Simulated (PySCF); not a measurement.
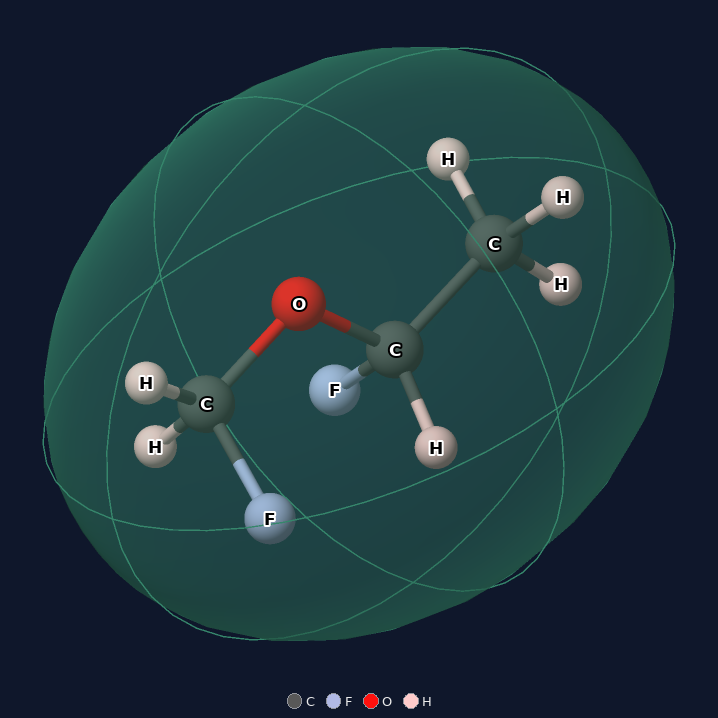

The ellipsoid shows the static dipole polarisability: its half-axes are proportional to the principal values. Geometry: a frame of a GFN2-xTB molecular-dynamics simulation, not a minimum. Level of theory: PBE0/def2-SVPD (PySCF 2.14.0).

How large and how anisotropic is the polarisability?

Principal values 39.8, 40.3, 51.9 bohr³; mean 44.0 bohr³ (6.52 Å³); anisotropy 11.8 bohr³, so the longest axis is 1.30 times the shortest.

Cost: the TDDFT PBE0/def2-SVPD run behind this (12 atoms in its input) needed 40 s of wall time on one thread (processor not recorded).
